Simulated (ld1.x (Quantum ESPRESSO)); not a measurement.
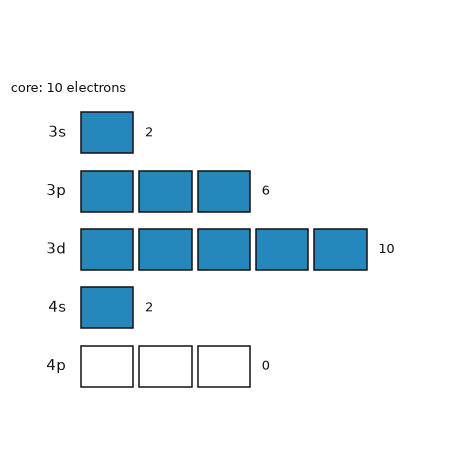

*The valence shells of the reference configuration: a box for each of the 2l + 1 orbitals, shaded by the share of the shell that is filled, with the electron count at the right.*

# Run report: Zn, pseudopotential generation (part 1 of 2)

- system: zinc (Zn, Z = 30), core [Ne], reference valence 3s2 3p6 3d10 4s2 4p0, valence charge 20.
- method: ultrasoft potential, PBE, fully relativistic, made with ld1.x (Quantum ESPRESSO) 7.5

Results in brief:

- outcome: generated, but the overlap operator is not positive, so unusable
- configuration tests: test run stopped at test 3 of 7 (negative rho)
- lowest eigenvalue of the overlap operator S in a Bessel basis (separate test): -1.2 (p1/2 channel); it is negative, so in a basis up to 400 Ry S is not positive definite
- density cutoff estimated by the generator: 436 Ry
- largest excitation error among the tests solved: -16 meV (all-electron minus pseudo) for 3s2 3p6 3d10 4s0 4p0
- range over which the phases arctan(r u′/u) at the test radius agree within 0.05 rad (a looser test near the poles than one of phase shifts): s: over the whole range computed; d3/2: over the whole range computed; d5/2: over the whole range computed; f5/2: over the whole range computed; f7/2: over the whole range computed; p1/2: not judged; p3/2: not judged
- hardware: 1 CPU thread, shared host
- wall time: 1.9 s

Remarks:

The p1/2 and p3/2 channels couldn't be tested for ghost states or cutoffs, since the overlap operator isn't positive definite there.

Input:
```
 &input
   title='Zn', zed=30., rel=2, dft='PBE', iswitch=3,
   config='[Ar] 3d10 4s2 4p0 4f-2', rel_dist='average',
   nld=7, rlderiv=1.55, eminld=-11.0, emaxld=5.0, deld=0.04
 /
 &inputp
   pseudotype=3, tm=.true., lloc=3,
   nlcc=.false.,
   which_augfun='PSQ', rmatch_augfun_nc=.true.,
   file_pseudopw='Zn.UPF', file_wfcaegen='ae.wfc', file_wfcncgen='nc.wfc', file_beta='beta', file_chi='chi', file_wfcusgen='us.wfc'
 /
7
3S  1  0   2.00   0.00  1.00  1.35  0.0
4S  2  0   2.00   0.00  1.00  1.35  0.0
3P  2  1   6.00   0.00  1.25  1.40  0.0
4P  3  1   0.00   0.00  1.25  1.40  0.0
3D  3  2  10.00   0.00  1.05  1.25  0.0
3D  3  2   0.00   1.25  1.05  1.25  0.0
4F  4  3  -2.00   0.30  1.20  1.20  0.0
 &test
   configts(1)='3s2 3p6 3d10 4s2 4p0'
 /
```

Input of the test run:
```
 &input
   title='Zn', zed=30., rel=2, dft='PBE', iswitch=2,
   config='[Ar] 3d10 4s2 4p0 4f-2', rel_dist='average'
 /
 &test
   file_pseudo='Zn.UPF', nconf=8,
   configts(1)='3s2 3p6 3d10 4s2 4p0',
   configts(2)='3s2 3p6 3d10 4s1 4p0',
   configts(3)='3s2 3p6 3d10 4s0 4p0',
   configts(4)='3s2 3p6 3d9 4s0 4p0',
   configts(5)='3s1 3p6 3d10 4s2 4p0',
   configts(6)='3s2 3p6 3d10 4s0 4p2',
   configts(7)='3s2 3p6 3d10 4s1.5 4p0',
   configts(8)='3s2 3p6 3d10 4s1 4p1'
 /
```

Launched with:
```bash
ld1.x < Zn.in > Zn.out
```

Output:
```
     Program LD1 v.7.5
     --------------------------- All-electron run ----------------------------

     Zn
     dirac relativistic calculation

     atomic number is 30.00
     dft =PBE   lsd =0 sic =0 latt =0  beta=0.20 tr2=1.0E-14
     Exchange-correlation= PBE
                           (   1   4   3   4   0   0   0)
     mesh =1201 r(mesh) =  99.36527 a.u. xmin = -7.00 dx = 0.01250
     1 Ry =  13.60569312 eV, c = 137.03599908

     n l j   nl                  e(Ry)          e(Ha)          e(eV)
     Spin orbit split results
     1 0 0.5 1S 1( 2.00)      -699.9404      -349.9702     -9523.1746
     2 0 0.5 2S 1( 2.00)       -85.1048       -42.5524     -1157.9093
     2 1 0.5 2P 1( 2.00)       -74.9447       -37.4723     -1019.6743
     2 1 1.5 2P 1( 4.00)       -73.1901       -36.5950      -995.8018
     3 0 0.5 3S 1( 2.00)        -9.4956        -4.7478      -129.1944
     3 1 0.5 3P 1( 2.00)        -6.2799        -3.1399       -85.4421
     3 1 1.5 3P 1( 4.00)        -6.0546        -3.0273       -82.3776
     3 2 1.5 3D 1( 4.00)        -0.7610        -0.3805       -10.3541
     3 2 2.5 3D 1( 6.00)        -0.7348        -0.3674        -9.9976
     4 0 0.5 4S 1( 2.00)        -0.4394        -0.2197        -5.9781
     4 1 0.5 4P 1( 0.00)        -0.0850        -0.0425        -1.1559
     4 1 1.5 4P 1( 0.00)        -0.0806        -0.0403        -1.0968
     Averaged results
     1 0     1S 1( 2.00)      -699.9404      -349.9702     -9523.1746
     2 0     2S 1( 2.00)       -85.1048       -42.5524     -1157.9093
     2 1     2P 1( 6.00)       -73.7749       -36.8875     -1003.7593
     3 0     3S 1( 2.00)        -9.4956        -4.7478      -129.1944
     3 1     3P 1( 6.00)        -6.1297        -3.0649       -83.3991
     3 2     3D 1(10.00)        -0.7453        -0.3726       -10.1402
     4 0     4S 1( 2.00)        -0.4394        -0.2197        -5.9781
     4 1     4P 1( 0.00)        -0.0821        -0.0410        -1.1165

     final scf error:  9.4E-15 reached in  27 iterations

     Etot =   -3592.171991 Ry,   -1796.085996 Ha,  -48873.989757 eV

     Ekin =    3658.908404 Ry,    1829.454202 Ha,   49781.984913 eV
     Encl =   -8666.167699 Ry,   -4333.083849 Ha, -117909.218259 eV
     Eh   =    1558.237903 Ry,     779.118951 Ha,   21200.906719 eV
     Exc  =    -143.150600 Ry,     -71.575300 Ha,   -1947.663130 eV

     normalization and overlap integrals

     s(1S/1S) =  1.000000  <r> =   0.0503  <r2> =    0.0034  r(max) =   0.0329
     s(2S/2S) =  1.000000  <r> =   0.2260  <r2> =    0.0603  r(max) =   0.1894
     s(2P/2P) =  1.000000  <r> =   0.1959  <r2> =    0.0472  r(max) =   0.1513
     s(2P/2P) =  1.000000  <r> =   0.1993  <r2> =    0.0487  r(max) =   0.1532
     s(3S/3S) =  1.000000  <r> =   0.6809  <r2> =    0.5360  r(max) =   0.5908
     s(3P/3P) =  1.000000  <r> =   0.7060  <r2> =    0.5893  r(max) =   0.5835
     s(3P/3P) =  1.000000  <r> =   0.7168  <r2> =    0.6076  r(max) =   0.5983
     s(3D/3D) =  1.000000  <r> =   0.9064  <r2> =    1.1183  r(max) =   0.5620
     s(3D/3D) =  1.000000  <r> =   0.9151  <r2> =    1.1423  r(max) =   0.5691
     s(4S/4S) =  1.000000  <r> =   2.6548  <r2> =    8.2944  r(max) =   2.0882
     s(4P/4P) =  1.000000  <r> =   4.2846  <r2> =   22.6720  r(max) =   3.0383
     s(4P/4P) =  1.000000  <r> =   4.3711  <r2> =   23.5960  r(max) =   3.1152

     ------------------------ End of All-electron run ------------------------

     --------------------- Generating US pseudopotential ---------------------

      Generating local pot.: lloc=3, j= 2.50, matching radius rcloc =   1.2000

      Generating local pot.: lloc=3, j= 3.50, matching radius rcloc =   1.2000

     Fully relativistic calculation: |psi|^2

     Wfc 3S LC norm =  0.99950169 SC norm =  0.00049806 missing  0.00000025

     Wfc 4S LC norm =  0.99996240 SC norm =  0.00003338 missing  0.00000422

     Wfc 3P LC norm =  0.99955085 SC norm =  0.00044894 missing  0.00000020

     Wfc 3P LC norm =  0.99956158 SC norm =  0.00043768 missing  0.00000075

     Wfc 4P LC norm =  0.99998584 SC norm =  0.00001241 missing  0.00000175

     Wfc 4P LC norm =  0.99998642 SC norm =  0.00000915 missing  0.00000443

     Wfc 3D LC norm =  0.99970446 SC norm =  0.00029551 missing  0.00000002

     Wfc 3D LC norm =  0.99970802 SC norm =  0.00028667 missing  0.00000532
      Wfc-us  3S rcutus= 1.348  Estimated cut-off energy=    30.99 Ry
      Wfc-us  4S rcutus= 1.348  Estimated cut-off energy=    63.95 Ry
      Wfc-us  3P rcutus= 1.417  Estimated cut-off energy=    43.18 Ry
      Wfc-us  3P rcutus= 1.417  Estimated cut-off energy=    43.07 Ry
      Wfc-us  4P rcutus= 1.417  Estimated cut-off energy=    81.89 Ry
      Wfc-us  4P rcutus= 1.417  Estimated cut-off energy=    81.68 Ry
      Wfc-us  3D rcutus= 1.251  Estimated cut-off energy=    74.27 Ry
      Wfc-us  3D rcutus= 1.251  Estimated cut-off energy=    74.23 Ry
      Wfc-us  3D rcutus= 1.251  Estimated cut-off energy=   114.91 Ry
      Wfc-us  3D rcutus= 1.251  Estimated cut-off energy=   113.59 Ry

     Q pseudized with Bessel functions
     Expected ecutrho=     436.4239 due to l1=  2   l2=  2

     ------------------- End of pseudopotential generation -------------------

     --------------------------- All-electron run ----------------------------

     Zn
     dirac relativistic calculation

     atomic number is 30.00
     dft =PBE   lsd =0 sic =0 latt =0  beta=0.20 tr2=1.0E-14
     Exchange-correlation= PBE
                           (   1   4   3   4   0   0   0)
     mesh =1201 r(mesh) =  99.36527 a.u. xmin = -7.00 dx = 0.01250
     1 Ry =  13.60569312 eV, c = 137.03599908

     n l j   nl                  e(Ry)          e(Ha)          e(eV)
     Spin orbit split results
     1 0 0.5 1S 1( 2.00)      -699.9404      -349.9702     -9523.1746
     2 0 0.5 2S 1( 2.00)       -85.1048       -42.5524     -1157.9093
     2 1 0.5 2P 1( 2.00)       -74.9447       -37.4723     -1019.6743
     2 1 1.5 2P 1( 4.00)       -73.1901       -36.5950      -995.8018
     3 0 0.5 3S 1( 2.00)        -9.4956        -4.7478      -129.1944
     3 1 0.5 3P 1( 2.00)        -6.2799        -3.1399       -85.4421
     3 1 1.5 3P 1( 4.00)        -6.0546        -3.0273       -82.3776
     3 2 1.5 3D 1( 4.00)        -0.7610        -0.3805       -10.3541
     3 2 2.5 3D 1( 6.00)        -0.7348        -0.3674        -9.9976
     4 0 0.5 4S 1( 2.00)        -0.4394        -0.2197        -5.9781
     4 1 0.5 4P 1( 0.00)        -0.0850        -0.0425        -1.1559
     4 1 1.5 4P 1( 0.00)        -0.0806        -0.0403        -1.0968
     Averaged results
     1 0     1S 1( 2.00)      -699.9404      -349.9702     -9523.1746
     2 0     2S 1( 2.00)       -85.1048       -42.5524     -1157.9093
     2 1     2P 1( 6.00)       -73.7749       -36.8875     -1003.7593
     3 0     3S 1( 2.00)        -9.4956        -4.7478      -129.1944
     3 1     3P 1( 6.00)        -6.1297        -3.0649       -83.3991
     3 2     3D 1(10.00)        -0.7453        -0.3726       -10.1402
     4 0     4S 1( 2.00)        -0.4394        -0.2197        -5.9781
     4 1     4P 1( 0.00)        -0.0821        -0.0410        -1.1165

     final scf error:  9.4E-15 reached in  27 iterations

     Etot =   -3592.171991 Ry,   -1796.085996 Ha,  -48873.989757 eV

     Ekin =    3658.908404 Ry,    1829.454202 Ha,   49781.984913 eV
     Encl =   -8666.167699 Ry,   -4333.083849 Ha, -117909.218259 eV
     Eh   =    1558.237903 Ry,     779.118951 Ha,   21200.906719 eV
     Exc  =    -143.150600 Ry,     -71.575300 Ha,   -1947.663130 eV

     normalization and overlap integrals

     s(1S/1S) =  1.000000  <r> =   0.0503  <r2> =    0.0034  r(max) =   0.0329
     s(2S/2S) =  1.000000  <r> =   0.2260  <r2> =    0.0603  r(max) =   0.1894
     s(2P/2P) =  1.000000  <r> =   0.1959  <r2> =    0.0472  r(max) =   0.1513
     s(2P/2P) =  1.000000  <r> =   0.1993  <r2> =    0.0487  r(max) =   0.1532
     s(3S/3S) =  1.000000  <r> =   0.6809  <r2> =    0.5360  r(max) =   0.5908
     s(3P/3P) =  1.000000  <r> =   0.7060  <r2> =    0.5893  r(max) =   0.5835
     s(3P/3P) =  1.000000  <r> =   0.7168  <r2> =    0.6076  r(max) =   0.5983
     s(3D/3D) =  1.000000  <r> =   0.9064  <r2> =    1.1183  r(max) =   0.5620
     s(3D/3D) =  1.000000  <r> =   0.9151  <r2> =    1.1423  r(max) =   0.5691
     s(4S/4S) =  1.000000  <r> =   2.6548  <r2> =    8.2944  r(max) =   2.0882
     s(4P/4P) =  1.000000  <r> =   4.2846  <r2> =   22.6720  r(max) =   3.0383
     s(4P/4P) =  1.000000  <r> =   4.3711  <r2> =   23.5960  r(max) =   3.1152

     ------------------------ End of All-electron run ------------------------

     Computing logarithmic derivative in   1.55671
     Computing logarithmic derivative in   1.55671
     Computing the partial wave expansion
     R is outside the sphere for l=    0 j= 0.50
     R is outside the sphere for l=    0 j= 0.50
     R is outside the sphere for l=    1 j= 0.50
     R is outside the sphere for l=    1 j= 0.50
     R is outside the sphere for l=    1 j= 1.50
     R is outside the sphere for l=    1 j= 1.50
     R is outside the sphere for l=    2 j= 1.50
     R is outside the sphere for l=    2 j= 1.50
     R is outside the sphere for l=    2 j= 2.50
     R is outside the sphere for l=    2 j= 2.50
       no projector for channel:   3
       no projector for channel:   3

     ---------------------- Testing the pseudopotential ----------------------

     Zn
     dirac relativistic calculation

     atomic number is 30.00   valence charge is 20.00
     dft =PBE   lsd =0 sic =0 latt =0  beta=0.20 tr2=1.0E-14
     mesh =1201 r(mesh) =  99.36527 xmin = -7.00 dx = 0.01250

     n l  j  nl             e AE (Ry)       e PS (Ry)    De AE-PS (Ry)
     1 0 0.5 3S   1( 2.00)       -9.49561       -9.49561       -0.00000
     2 1 0.5 3P   1( 2.00)       -6.27988       -6.27988       -0.00000
     2 1 1.5 3P   1( 4.00)       -6.05464       -6.05464       -0.00000
     3 2 1.5 3D   1( 4.00)       -0.76101       -0.76101       -0.00000
     3 2 2.5 3D   1( 6.00)       -0.73481       -0.73482        0.00001
     2 0 0.5 4S   1( 2.00)       -0.43938       -0.43938       -0.00000
     3 1 0.5 4P   1( 0.00)       -0.08496       -0.08495       -0.00001
     3 1 1.5 4P   1( 0.00)       -0.08061       -0.08061       -0.00000

     eps = 1.2E-16  iter =  6

     Etot =   -3592.171991 Ry,   -1796.085996 Ha,  -48873.989757 eV
     Etotps =  -458.344636 Ry,    -229.172318 Ha,   -6236.096457 eV

     Ekin =      92.558247 Ry,      46.279124 Ha,    1259.319105 eV
     Encl =   -1059.599428 Ry,    -529.799714 Ha,  -14416.584656 eV
     Ehrt =     407.014305 Ry,     203.507152 Ha,    5537.711730 eV
     Ecxc =     -41.677275 Ry,     -20.838638 Ha,    -567.048216 eV
     Epseu=     143.359516 Ry,      71.679758 Ha,    1950.505581 eV

     ---------------------- End of pseudopotential test ----------------------
```

Output of the test run (extracts):
```
     ---------------------- Testing the pseudopotential ----------------------

     Zn
     dirac relativistic calculation

     atomic number is 30.00   valence charge is 20.00
     dft =PBE   lsd =0 sic =0 latt =0  beta=0.20 tr2=1.0E-14
     mesh =1201 r(mesh) =  99.36527 xmin = -7.00 dx = 0.01250

     n l  j  nl             e AE (Ry)       e PS (Ry)    De AE-PS (Ry)
     1 0 0.5 3S   1( 2.00)       -9.49561       -9.49561       -0.00000
     2 1 0.5 3P   1( 2.00)       -6.27988       -6.27988       -0.00000
     2 1 1.5 3P   1( 4.00)       -6.05464       -6.05464       -0.00000
     3 2 1.5 3D   1( 4.00)       -0.76101       -0.76101       -0.00000
     3 2 2.5 3D   1( 6.00)       -0.73481       -0.73482        0.00001
     2 0 0.5 4S   1( 2.00)       -0.43938       -0.43938       -0.00000
     3 1 0.5 4P   1( 0.00)       -0.08496       -0.08495       -0.00001
     3 1 1.5 4P   1( 0.00)       -0.08061       -0.08061       -0.00000

     eps = 1.2E-16  iter =  6

     Etot =   -3592.171991 Ry,   -1796.085996 Ha,  -48873.989757 eV
     Etotps =  -458.344636 Ry,    -229.172318 Ha,   -6236.096457 eV

     Ekin =      92.558247 Ry,      46.279124 Ha,    1259.319105 eV
     Encl =   -1059.599428 Ry,    -529.799714 Ha,  -14416.584656 eV
     Ehrt =     407.014305 Ry,     203.507152 Ha,    5537.711730 eV
     Ecxc =     -41.677275 Ry,     -20.838638 Ha,    -567.048216 eV
     Epseu=     143.359516 Ry,      71.679758 Ha,    1950.505581 eV

     ---------------------- End of pseudopotential test ----------------------
```

(Continued in part 2.)
